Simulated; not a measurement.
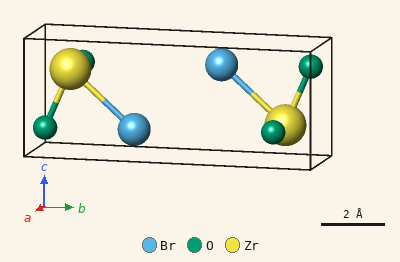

Crystalline ZrBrO$_{2}$ (a generated structure, set up in Cmcm), before the relaxation. A ball-and-stick model of the cell of the calculation, seen slightly off an axis.

The start is a swapped structure.

These are results of DFT, PAW plane waves, r2SCAN, not measurements.

Input file:
```yaml
crystal:
  lattice:
    - [3.952309, 0.0, 0.0]
    - [1.976155, -9.721949, 0.0]
    - [0.0, 0.0, -3.831025]
  atoms:
    - { symbol: Br, position: [0.18534, 0.62932, 0.75] }
    - { symbol: Br, position: [0.81466, 0.37068, 0.25] }
    - { symbol: O, position: [0.03554, 0.92892, 0.75] }
    - { symbol: O, position: [0.96446, 0.07108, 0.25] }
    - { symbol: Zr, position: [0.92182, 0.15636, 0.75] }
    - { symbol: Zr, position: [0.07818, 0.84364, 0.25] }
    - { symbol: O, position: [0.41922, 0.16156, 0.75] }
    - { symbol: O, position: [0.58078, 0.83844, 0.25] }
  symmetry: { tolerance: 0.0003 }
kpoints:
  mp_grid: { grid: [5, 5, 5], shift: [0, 0, 0] }
magnetization:
  spin_polarized: false
scf:
  occupations: { method: fermi_dirac }
  lower_state_search: "off"
hamiltonian:
  pseudopotentials: { kind: paw }
  xc: r2scan
basis:
  ecutwfc: 500
  fft_grid_basis: typed
relax:
  max_steps: 40
  cell: { p_target: 0.0 }
  f_tol: 0.03
output:
  forces: true
  stress: true
  eigenvalues: true
  bader: true
  populations: true
  elf: true
  write_potential: true
  volumetric_format: npy
  dos:
    e_range: [-12, 8]
    de: 0.05
    projected: { site_lists: { Br: [Br], O: [O], Zr: [Zr] } }
  write_density: true
checkpoint:
  read: saved_state
```

Run as
```bash
dft run input.yaml --threads 2 --pin off --max-ram 2560MiB --backend cpu --events-out ev --progress --plain --runs-dir out
```

What does the optimiser find from here?

Answer. The largest moves relative to the cell, 1.39 Å, are those of Br1 and Br2. Br2 goes along [−1 2 0]. Largest moves by element: Br 1.39 Å, Zr 0.46 Å, O 0.28 Å. Cell: a 3.952 → 3.631 Å (−8.1 %), b 9.921 → 11.284 Å (+13.7 %), c 3.831 → 4.141 Å (+8.1 %), γ 78.5° → 80.7°. Volume +13.8 %. Near-neighbour distances that change, for instance: Br1–Zr6 2.830 → 4.713 Å, Br1–Br2 3.728 → 2.756 Å, Zr5–Zr6 3.593 → 3.297 Å, O3–Zr5 2.211 → 2.065 Å. New near contacts form: Br1–Br2 (3.73 → 2.76 Å). Near contacts open: Br1–Zr6 (2.83 → 4.71 Å), Br2–Zr5 (2.83 → 4.71 Å). Bond angles that change, for instance: Zr5–O7–Zr5 177.1° → 132.4°, O8–Zr6–O8 177.1° → 132.4°, O4–Zr6–O8 91.5° → 113.8°. The space group stays Cmcm (No. 63). The energy falls by 1.866 eV per cell of the calculation in 17 accepted moves (19 points after the start). Largest force component: 2 eV/Å at the start, 0.0024 eV/Å at the end. Pressure: 4.03 GPa at the start and 0.00 GPa at the end. The SCF was repeated twice at an unchanged geometry on a basis and grid sized afresh for the cell, which shifted the energy by 13.3 meV per cell of the calculation at most. Cost: 6.8 min on 2 threads of Arm Neoverse V1 (shared host), peak memory 0.87 GiB.

Step by step:

```csv
step,"E − E(0), meV/atom","largest force component, eV/Å","pressure, GPa","volume, Å³/atom",note
0,0.00,1.9544,4.03,18.400,
1,-56.12,0.9298,-1.27,19.258,
2,-82.88,0.4589,-2.80,19.100,
3,-106.95,0.4168,-2.07,18.403,
4,-130.37,0.2120,-0.07,17.911,
5,-137.14,0.2209,0.64,17.713,
6,-152.23,0.4411,1.67,17.682,
7,-183.26,0.5782,2.11,17.885,
8,-205.87,0.5899,1.79,18.206,
9,-219.84,0.9585,0.52,19.308,
10,-226.64,0.4748,1.90,19.995,
11,-227.04,0.6641,-1.22,20.382,
12,-231.32,0.0637,0.21,20.464,
13,-231.31,0.0217,-0.16,20.598,
14,-231.36,0.0027,0.00,20.546,
15,-233.02,0.0033,0.09,20.546,"same geometry, new basis"
16,-233.13,0.0181,0.07,20.697,
17,-233.14,0.0103,0.02,20.895,
18,-233.13,0.0024,0.00,20.934,
19,-233.27,0.0024,0.00,20.934,"same geometry, new basis"
```

The structure at the end:

```xyz
8
Lattice="3.6314 0.0000 0.0000 1.8157 -11.1366 0.0000 0.0000 0.0000 -4.1412" Properties=species:S:1:pos:R:3 pbc="T T T"
Br    1.8157   -5.6197   -3.1059
Br    3.6314   -5.5169   -1.0353
O     1.8157  -10.3542   -3.1059
O     3.6314   -0.7824   -1.0353
Zr    3.6314   -1.2826   -3.1059
Zr    1.8157   -9.8540   -1.0353
O     1.8157   -2.0842   -3.1059
O     3.6314   -9.0524   -1.0353
```

After the run, drawn alike:

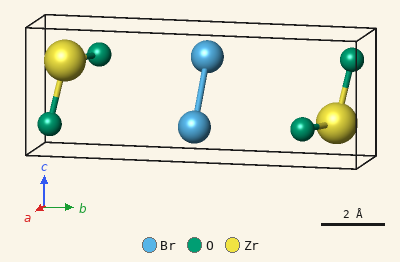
